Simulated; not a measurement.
## Run report: HfSiH4F4, geometry relaxation

HfSiH4F4, computed with RKS BHLYP/def2-SVP.

The input holds or restrains some coordinates. It belongs to a series of runs on one base structure; here: pulled along the bonds that form and break, towards end B. Figures and captions count atoms from 1; the log counts them from 0 in places.

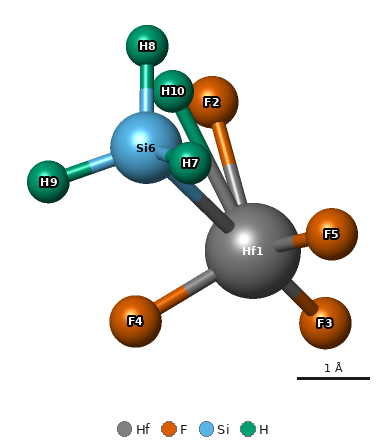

The structure as given in the input (ball-and-stick view, seen at a tilt; atoms are numbered from 1 in the order of the input). Sticks mark near contacts.

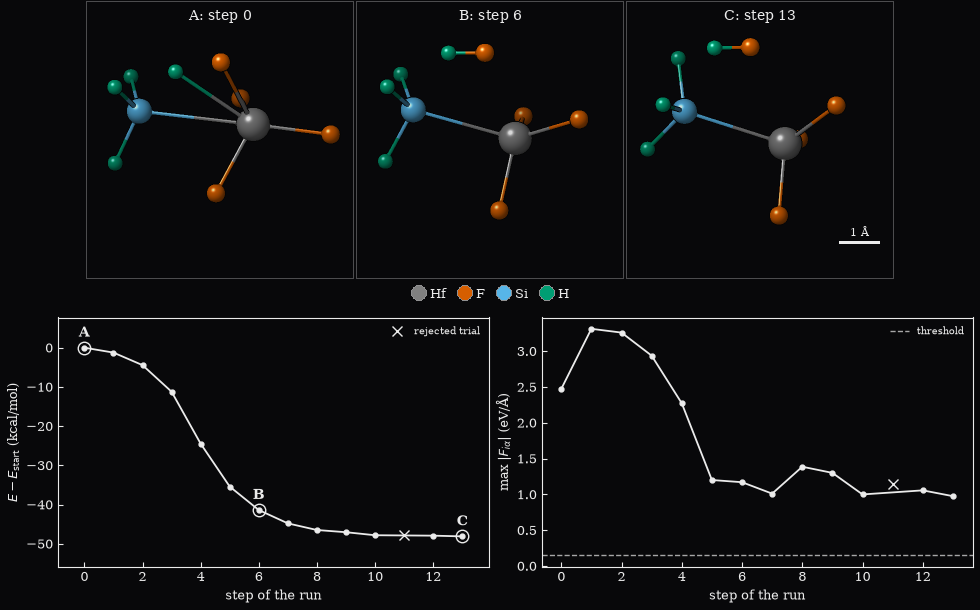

Frames of the restrained relaxation (ball-and-stick view, seen at a tilt) above the curves, on which the letters mark them (the first geometry is step 0 here and step 1 in the log).

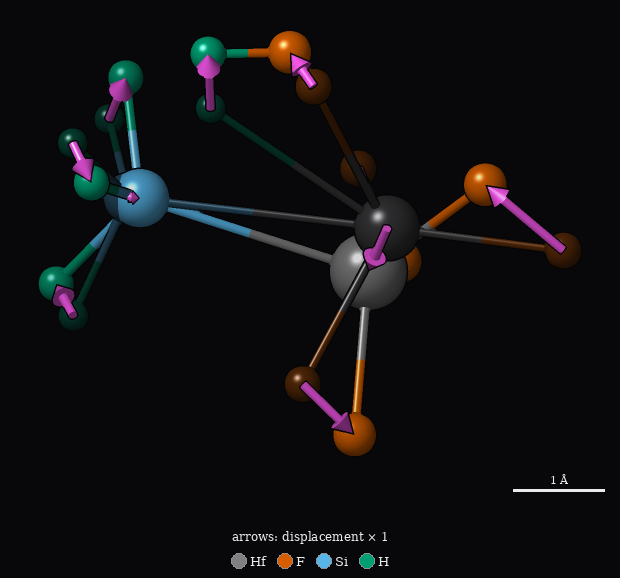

Start (faint) and end (solid) with the displacements as pink arrows, at true length (ball-and-stick view, seen at a tilt). The two geometries are laid on each other by the best rigid fit. The energy falls by 48.1 kcal/mol in 13 geometry steps. Largest force component: 2.5 eV/Å at the start, 0.98 eV/Å at the end. The line search rejected the trial step at point 11 (counted from 0) and went back. The atom that moves furthest after the best rigid fit is F4 (1.23 Å). Largest moves by element: F 1.23 Å, H 0.88 Å, Hf 0.71 Å, Si 0.13 Å. Among the contacts that change: Hf1–H10 2.529 → 3.618 Å, Hf1–F2 2.330 → 3.179 Å, F2–H10 1.308 → 0.919 Å, Hf1–Si6 2.910 → 2.646 Å. New bonds form: F2–H10 (1.31 → 0.92 Å). Bonds break: Hf1–F2 (2.33 → 3.18 Å). Among the angles that change: F3–Hf1–Si6 178.9° → 118.7°, F5–Hf1–Si6 70.0° → 102.0°, F4–Hf1–Si6 70.0° → 100.2°. (Atoms are counted from 1 in the order of the input.)

The input and output of the run follow.

Input file
```yaml
crystal:
  periodic: [false, false, false]
  atoms:
    - { symbol: Hf, position_ang: [0.0, 0.0, 0.0] }
    - { symbol: F, position_ang: [0.0, 0.0, 2.33] }
    - { symbol: F, position_ang: [1.8671, 0.0, -0.6593] }
    - { symbol: F, position_ang: [-0.9326, 1.6157, -0.6593] }
    - { symbol: F, position_ang: [-0.9326, -1.6157, -0.6593] }
    - { symbol: Si, position_ang: [-2.7615, 0.0, 0.9176] }
    - { symbol: H, position_ang: [-3.5495, -0.9102, 0.0916] }
    - { symbol: H, position_ang: [-2.8127, -0.4389, 2.3091] }
    - { symbol: H, position_ang: [-3.3098, 1.3491, 0.813] }
    - { symbol: H, position_ang: [-1.2985, 0.0, 2.1702] }
basis:
  gaussian: { orbitals: def2-SVP }
hamiltonian:
  xc: { name: BHLYP }
relax:
  f_tol: 0.15
  max_steps: 25
  restrain:
    - { distance: [0, 5], at: 2.61, k: 30.0 }
    - { distance: [9, 1], at: 0.92, k: 30.0 }
    - { distance: [0, 1], at: 3.18, k: 30.0 }
    - { distance: [9, 5], at: 2.66, k: 30.0 }
```

Launched with:
```bash
dft run input.yaml --threads 4 --pin off --max-ram 5120MiB --backend cpu --events-out ev --progress --plain --runs-dir out
```

Log
```
The last accepted step is kept in [file] (removed where the run ends without a failure and the disk answers)
Engine: dft, aarch64-unknown-linux-gnu
Functional definition: BHLYP
  parameter a = 0.5
  exchange = (1 - a)*b88_x + a*exact_x
  correlation = lyp_c
1283 factors; integrals over basis functions are off by at most 3.7e-4 eV
mean field evaluation 1: about -20095.4371 eV, gradient 6.5e1 eV
mean field evaluation 2: about -20079.8247 eV, gradient 1.2e2 eV
mean field evaluation 4: about -20103.1535 eV, gradient 4.0e0 eV
mean field evaluation 8: about -20103.2763 eV, gradient 1.5e-1 eV
mean field evaluation 16: about -20103.2765 eV, gradient 3.2e-4 eV
mean field -20103.27649727 eV, -738.7817847845 hartree, gradient 3.5e-5 eV, S^2 0.000000; 0 other end points of the search recorded, 0 dependent functions left out
the calculation of the forces begins
reference -20103.27672862 eV, -738.7817932865 hartree; 33, 33 occupied and 93, 93 virtual orbitals, 1283 factors
relax step   1: F+E_penalty+E_count = -20103.27649727 eV  Δ(F+E_penalty+E_count) = +0.000e0 eV  max|allowed force component| = 2.473e0 eV/Å  E_restraint = 22.53066666 eV  max|allowed force component, restraints' pulls added| = 2.958e1 eV/Å  Δτ_max = 0.0000 Å  (31 SCF iters, accepted)
  distance Hf 0 - Si 5 = 2.9100 Å
  distance H 9 - F 1 = 1.3083 Å
  distance Hf 0 - F 1 = 2.3300 Å
  distance H 9 - Si 5 = 1.9260 Å
these checks for a lower state are left out or cut short: starts, cluster_reference, orbital_swaps, neighbouring_geometries, increment
1283 factors; integrals over basis functions are off by at most 7.8e-4 eV
mean field -20103.33059166 eV, -738.7837727166 hartree, gradient 2.7e-5 eV, S^2 0.000000; 0 other end points of the search recorded, 0 dependent functions left out
[... from here on the field's lines of each further geometry are left out, up to the last ...]
relax step   2: F+E_penalty+E_count = -20103.33059166 eV  Δ(F+E_penalty+E_count) = -5.409e-2 eV  max|allowed force component| = 3.313e0 eV/Å  E_restraint = 9.27977971 eV  max|allowed force component, restraints' pulls added| = 1.970e1 eV/Å  Δτ_max = 0.1947 Å  (41 SCF iters, accepted)
relax step   3: F+E_penalty+E_count = -20103.46929093 eV  Δ(F+E_penalty+E_count) = -1.387e-1 eV  max|allowed force component| = 3.260e0 eV/Å  E_restraint = 2.59111616 eV  max|allowed force component, restraints' pulls added| = 7.837e0 eV/Å  Δτ_max = 0.1946 Å  (41 SCF iters, accepted)
relax step   4: F+E_penalty+E_count = -20103.76326924 eV  Δ(F+E_penalty+E_count) = -2.940e-1 eV  max|allowed force component| = 2.938e0 eV/Å  E_restraint = 0.35381537 eV  max|allowed force component, restraints' pulls added| = 3.607e0 eV/Å  Δτ_max = 0.1928 Å  (40 SCF iters, accepted)
relax step   5: F+E_penalty+E_count = -20104.33772713 eV  Δ(F+E_penalty+E_count) = -5.745e-1 eV  max|allowed force component| = 2.273e0 eV/Å  E_restraint = 0.07483133 eV  max|allowed force component, restraints' pulls added| = 3.648e0 eV/Å  Δτ_max = 0.1943 Å  (37 SCF iters, accepted)
relax step   6: F+E_penalty+E_count = -20104.81214946 eV  Δ(F+E_penalty+E_count) = -4.744e-1 eV  max|allowed force component| = 1.201e0 eV/Å  E_restraint = 0.04943671 eV  max|allowed force component, restraints' pulls added| = 1.684e0 eV/Å  Δτ_max = 0.1946 Å  (38 SCF iters, accepted)
relax step   7: F+E_penalty+E_count = -20105.07141149 eV  Δ(F+E_penalty+E_count) = -2.593e-1 eV  max|allowed force component| = 1.170e0 eV/Å  E_restraint = 0.03025278 eV  max|allowed force component, restraints' pulls added| = 7.328e-1 eV/Å  Δτ_max = 0.2000 Å  (32 SCF iters, accepted)
relax step   8: F+E_penalty+E_count = -20105.21887200 eV  Δ(F+E_penalty+E_count) = -1.475e-1 eV  max|allowed force component| = 1.011e0 eV/Å  E_restraint = 0.02545549 eV  max|allowed force component, restraints' pulls added| = 5.449e-1 eV/Å  Δτ_max = 0.2000 Å  (31 SCF iters, accepted)
relax step   9: F+E_penalty+E_count = -20105.29223660 eV  Δ(F+E_penalty+E_count) = -7.336e-2 eV  max|allowed force component| = 1.387e0 eV/Å  E_restraint = 0.02929862 eV  max|allowed force component, restraints' pulls added| = 1.214e0 eV/Å  Δτ_max = 0.1990 Å  (32 SCF iters, accepted)
relax step  10: F+E_penalty+E_count = -20105.31656280 eV  Δ(F+E_penalty+E_count) = -2.433e-2 eV  max|allowed force component| = 1.301e0 eV/Å  E_restraint = 0.02235726 eV  max|allowed force component, restraints' pulls added| = 7.298e-1 eV/Å  Δτ_max = 0.1455 Å  (31 SCF iters, accepted)
relax step  11: F+E_penalty+E_count = -20105.34995119 eV  Δ(F+E_penalty+E_count) = -3.339e-2 eV  max|allowed force component| = 9.995e-1 eV/Å  E_restraint = 0.02224907 eV  max|allowed force component, restraints' pulls added| = 1.433e-1 eV/Å  Δτ_max = 0.1999 Å  (32 SCF iters, accepted)
relax step  12: F+E_penalty+E_count = -20105.34582669 eV  Δ(F+E_penalty+E_count) = +4.125e-3 eV  max|allowed force component| = 1.143e0 eV/Å  E_restraint = 0.02517577 eV  max|allowed force component, restraints' pulls added| = 1.056e0 eV/Å  Δτ_max = 0.1727 Å  (32 SCF iters, rejected (line search))
relax step  13: F+E_penalty+E_count = -20105.35465379 eV  Δ(F+E_penalty+E_count) = -4.703e-3 eV  max|allowed force component| = 1.057e0 eV/Å  E_restraint = 0.02116444 eV  max|allowed force component, restraints' pulls added| = 5.035e-1 eV/Å  Δτ_max = 0.0843 Å  (32 SCF iters, accepted)
the calculation of the forces begins
reference -20105.36294999 eV, -738.8584605078 hartree; 33, 33 occupied and 93, 93 virtual orbitals, 1285 factors
relax step  14: F+E_penalty+E_count = -20105.36271660 eV  Δ(F+E_penalty+E_count) = -8.063e-3 eV  max|allowed force component| = 9.753e-1 eV/Å  E_restraint = 0.02003364 eV  max|allowed force component, restraints' pulls added| = 2.939e-2 eV/Å  Δτ_max = 0.0982 Å  (32 SCF iters, accepted)
  distance Hf 0 - Si 5 = 2.6465 Å
  distance H 9 - F 1 = 0.9190 Å
  distance Hf 0 - F 1 = 3.1794 Å
  distance H 9 - Si 5 = 2.6622 Å
1285 factors; integrals over basis functions are off by at most 1.1e-3 eV
mean field evaluation 128: about -20105.3627 eV, gradient 1.9e-2 eV
mean field -20105.36271660 eV, -738.8584519306 hartree, gradient 3.2e-5 eV, S^2 0.000000; 1 other end points of the search recorded, 0 dependent functions left out
the calculation of the forces begins
reference -20105.36294999 eV, -738.8584605078 hartree; 33, 33 occupied and 93, 93 virtual orbitals, 1285 factors
Total energy: -20105.36294999 eV, -738.8584605078 hartree
Atom 0 at    -0.437558    -0.050159    -0.576926 Å, force     0.900856     0.007043    -0.592656 eV/Å
Atom 1 at    -0.237343     0.286183     2.578285 Å, force    -0.036766    -0.029608    -0.023483 eV/Å
Atom 2 at     1.243597     0.227893     0.272637 Å, force     0.002540     0.016358     0.001328 eV/Å
Atom 3 at    -0.840077     1.331613    -1.814235 Å, force     0.004926    -0.015057    -0.006564 eV/Å
Atom 4 at    -0.538293    -1.762457    -1.389395 Å, force     0.000666    -0.011857     0.008486 eV/Å
Atom 5 at    -2.632315    -0.010680     0.901332 Å, force    -0.975349     0.003937     0.547776 eV/Å
Atom 6 at    -3.843537    -0.431866     0.147717 Å, force     0.004165     0.015973    -0.005578 eV/Å
Atom 7 at    -2.557084    -0.913063     2.093339 Å, force     0.014619     0.014718    -0.007596 eV/Å
Atom 8 at    -2.895659     1.351389     1.442943 Å, force     0.008940    -0.010508     0.011257 eV/Å
Atom 9 at    -0.991832    -0.028854     2.997904 Å, force     0.075403     0.009001     0.067030 eV/Å
Dipole moment:    -0.165916    -0.080251     0.284230 e Å
```

Trajectory as extended XYZ (Å, eV, eV/Å), 11 of the 14 frames kept, from step=1 to step=14
```
10
Properties=species:S:1:pos:R:3:forces:R:3 step=1 energy=-20103.27650
Hf    0.0000    0.0000    0.0000   -2.4733   0.1150   0.7900
F     0.0000    0.0000    2.3300   -0.8336   0.0021  -2.0943
F     1.8671    0.0000   -0.6593   -1.3031  -0.0006   0.6595
F    -0.9326    1.6157   -0.6593    1.8453  -1.5782   0.1213
F    -0.9326   -1.6157   -0.6593    1.8411   1.5040   0.2261
Si   -2.7615    0.0000    0.9176    0.7420   0.6010   0.5819
H    -3.5495   -0.9102    0.0916    0.0967  -0.4410  -0.0780
H    -2.8127   -0.4389    2.3091   -0.9546  -0.2426   1.1992
H    -3.3098    1.3491    0.8130   -0.2502   0.3000   0.2299
H    -1.2985    0.0000    2.1702    1.2895  -0.2597  -1.6356
10
Properties=species:S:1:pos:R:3:forces:R:3 step=2 energy=-20103.33059
Hf   -0.0909    0.0011   -0.1345   -0.2727   0.0143   1.0172
F    -0.0324    0.0000    2.4960   -3.3127   0.0277  -2.0860
F     1.8445    0.0000   -0.6513   -1.4028   0.0024   0.8023
F    -0.9220    1.6151   -0.6686    0.8440   0.1124  -0.8535
F    -0.9219   -1.6157   -0.6670    0.8524  -0.1188  -0.7509
Si   -2.7824    0.0050    0.8227    1.5246   0.4382   2.2708
H    -3.5569   -0.9238    0.0803   -0.7083  -0.8420  -0.6348
H    -2.8238   -0.4345    2.2976   -0.3708   0.1361  -0.2500
H    -3.3154    1.3560    0.8126   -0.4582   0.4408   0.0105
H    -1.1288   -0.0034    2.2658    3.3045  -0.2112   0.4744
10
Properties=species:S:1:pos:R:3:forces:R:3 step=4 energy=-20103.76327
Hf   -0.2423    0.0016   -0.3302    1.6203   0.0004  -0.0783
F    -0.0417    0.0049    2.7481    2.4907   0.1007  -0.2563
F     1.7300    0.0005   -0.5796   -1.2230   0.0048   0.7961
F    -0.9079    1.6969   -0.7954    0.2266   0.4650  -0.9678
F    -0.9090   -1.6971   -0.7844    0.2299  -0.4850  -0.8739
Si   -2.7189    0.0145    0.7318   -0.2573   0.1585   2.9380
H    -3.5800   -0.9358    0.0562   -0.3881  -0.3577  -0.4719
H    -2.8162   -0.4226    2.2367    0.0841   0.1762  -0.8077
H    -3.3314    1.3570    0.7962   -0.1476   0.1030  -0.1755
H    -0.9125   -0.0198    2.5741   -2.6357  -0.1659  -0.1027
10
Properties=species:S:1:pos:R:3:forces:R:3 step=5 energy=-20104.33773
Hf   -0.3261    0.0021   -0.3918    1.3085   0.0153  -0.2854
F     0.0492    0.0213    2.7658   -2.2729  -0.1697  -0.5701
F     1.6134    0.0015   -0.4420   -0.4529   0.0092   0.6892
F    -0.8699    1.7168   -0.9738    0.0297   0.0541  -0.7260
F    -0.8687   -1.7231   -0.9434    0.0700  -0.1083  -0.6571
Si   -2.7038    0.0208    0.8078   -0.7716   0.0862   1.6676
H    -3.5511   -0.9157    0.0353   -0.0574  -0.0501  -0.0911
H    -2.8183   -0.4333    2.2551    0.0403   0.0844  -0.2413
H    -3.3410    1.3637    0.7753   -0.0106  -0.0373   0.0250
H    -0.9138   -0.0542    2.7653    2.1169   0.1162   0.1891
10
Properties=species:S:1:pos:R:3:forces:R:3 step=6 energy=-20104.81215
Hf   -0.3742    0.0026   -0.4445    1.2009   0.0048  -0.3620
F     0.0156    0.0179    2.7009   -1.0401  -0.0915  -0.1924
F     1.5483    0.0071   -0.2587   -0.5499   0.0184   0.5069
F    -0.8505    1.6979   -1.1660    0.0295  -0.3244  -0.4177
F    -0.8352   -1.7178   -1.1136    0.0748   0.2647  -0.3796
Si   -2.6764    0.0299    0.8934   -0.8611   0.0324   0.6922
H    -3.5071   -0.8902    0.0604    0.0120   0.0248   0.0878
H    -2.8138   -0.4405    2.3102    0.0722   0.0378  -0.0049
H    -3.3325    1.3628    0.8036    0.0411  -0.0200   0.1401
H    -0.9044   -0.0699    2.8680    1.0205   0.0528  -0.0703
10
Properties=species:S:1:pos:R:3:forces:R:3 step=7 energy=-20105.07141
Hf   -0.3970   -0.0007   -0.4650    1.1704   0.0571  -0.5268
F    -0.0174   -0.0007    2.6883   -0.4831  -0.0281  -0.1970
F     1.4873    0.0436   -0.0884   -0.4173   0.0198   0.3580
F    -0.8483    1.6212   -1.3507    0.0425  -0.3099  -0.2186
F    -0.7820   -1.6873   -1.2502    0.0424   0.2000  -0.2128
Si   -2.6659    0.0384    0.9112   -0.9161   0.0257   0.4979
H    -3.5478   -0.8623    0.1091    0.0097   0.0304   0.0954
H    -2.7384   -0.4475    2.3209    0.0445   0.0097   0.0889
H    -3.3052    1.3806    0.8690    0.0309  -0.0009   0.1326
H    -0.9152   -0.0854    2.9093    0.4762  -0.0037  -0.0175
10
Properties=species:S:1:pos:R:3:forces:R:3 step=9 energy=-20105.29224
Hf   -0.4215   -0.0189   -0.5187    1.3865   0.1297  -0.4722
F    -0.0787    0.0910    2.6314   -0.8044  -0.1955   0.1113
F     1.3582    0.1162    0.2030   -0.5435  -0.0250  -0.1404
F    -0.8300    1.4650   -1.6361    0.0614  -0.1960   0.0823
F    -0.6742   -1.6595   -1.4390    0.0443   0.0713   0.0341
Si   -2.6466    0.0256    0.9213   -1.0995   0.0355   0.5320
H    -3.6759   -0.7549    0.1757    0.0036   0.0427   0.0301
H    -2.6487   -0.5484    2.3052    0.1068  -0.0064  -0.0165
H    -3.1814    1.4099    1.0651    0.0638  -0.0366   0.0405
H    -0.9313   -0.1260    2.9457    0.7811   0.1804  -0.2010
10
Properties=species:S:1:pos:R:3:forces:R:3 step=10 energy=-20105.31656
Hf   -0.4276   -0.0269   -0.5476    1.3007   0.1043  -0.5551
F    -0.1561    0.1195    2.6128   -0.4475  -0.0832   0.1528
F     1.3050    0.1385    0.2648   -0.4064  -0.0209  -0.1847
F    -0.8109    1.4164   -1.7242    0.0520  -0.1205   0.1199
F    -0.6253   -1.6644   -1.4858    0.0326   0.0222   0.0773
Si   -2.6382    0.0149    0.9079   -1.1738   0.0182   0.6744
H    -3.7544   -0.6917    0.2073    0.0883   0.0770   0.0723
H    -2.5353   -0.6304    2.2653   -0.0743   0.0297  -0.1767
H    -3.1073    1.4133    1.1646    0.0943  -0.1362   0.0178
H    -0.9799   -0.0893    2.9885    0.5340   0.1094  -0.1981
10
Properties=species:S:1:pos:R:3:forces:R:3 step=11 energy=-20105.34995
Hf   -0.4374   -0.0360   -0.5640    0.9629  -0.0345  -0.4970
F    -0.1771    0.2237    2.5911   -0.0919   0.0077  -0.0475
F     1.2537    0.1697    0.2912   -0.0366   0.0080  -0.0636
F    -0.8175    1.3905   -1.7557   -0.0008   0.0065  -0.0245
F    -0.5910   -1.7180   -1.4274    0.0276  -0.0181  -0.0123
Si   -2.6449   -0.0176    0.8979   -0.9995   0.0823   0.6071
H    -3.8217   -0.5627    0.1608    0.0600   0.0591   0.0555
H    -2.5447   -0.8062    2.1714   -0.0225   0.0422  -0.0872
H    -2.9758    1.3824    1.3119    0.0177  -0.1433   0.0029
H    -0.9738   -0.0258    2.9763    0.0830  -0.0097   0.0665
10
Properties=species:S:1:pos:R:3:forces:R:3 step=13 energy=-20105.35465
Hf   -0.4355   -0.0435   -0.5732    0.9006  -0.0209  -0.5610
F    -0.2263    0.2912    2.5795   -0.3563  -0.1785   0.1591
F     1.2531    0.1788    0.2765    0.0177   0.0086  -0.0004
F    -0.8158    1.3724   -1.7774   -0.0063   0.0009  -0.0230
F    -0.5709   -1.7358   -1.4213    0.0125  -0.0052   0.0016
Si   -2.6324   -0.0123    0.9027   -1.0565   0.0669   0.6143
H    -3.8242   -0.5166    0.1633    0.0435   0.0349   0.0179
H    -2.5492   -0.8410    2.1502    0.0129   0.0147  -0.0600
H    -2.9519    1.3726    1.3653    0.0401  -0.1014  -0.0159
H    -0.9769   -0.0659    2.9881    0.3918   0.1800  -0.1327
10
Properties=species:S:1:pos:R:3:forces:R:3 step=14 energy=-20105.36272
Hf   -0.4376   -0.0502   -0.5769    0.9009   0.0070  -0.5927
F    -0.2373    0.2862    2.5783   -0.0368  -0.0296  -0.0235
F     1.2436    0.2279    0.2726    0.0025   0.0164   0.0013
F    -0.8401    1.3316   -1.8142    0.0049  -0.0151  -0.0066
F    -0.5383   -1.7625   -1.3894    0.0007  -0.0119   0.0085
Si   -2.6323   -0.0107    0.9013   -0.9753   0.0039   0.5478
H    -3.8435   -0.4319    0.1477    0.0042   0.0160  -0.0056
H    -2.5571   -0.9131    2.0933    0.0146   0.0147  -0.0076
H    -2.8957    1.3514    1.4429    0.0089  -0.0105   0.0113
H    -0.9918   -0.0289    2.9979    0.0754   0.0090   0.0670
```

Key numbers

| quantity | value |
| --- | --- |
| outcome | converged under the restraints of the input |
| total energy | −20105.3629 eV |
| mean-field energy | −20105.3629 eV |
| largest force (length of the vector) at the end, held atoms and coordinates included | 1.119 eV/Å |
| hardware | 4 threads of Arm Neoverse V1, 24 GiB of memory available, shared host |
| wall time | 42 s (CPU time 2.6 min) |
| peak memory | 0.33 GiB |
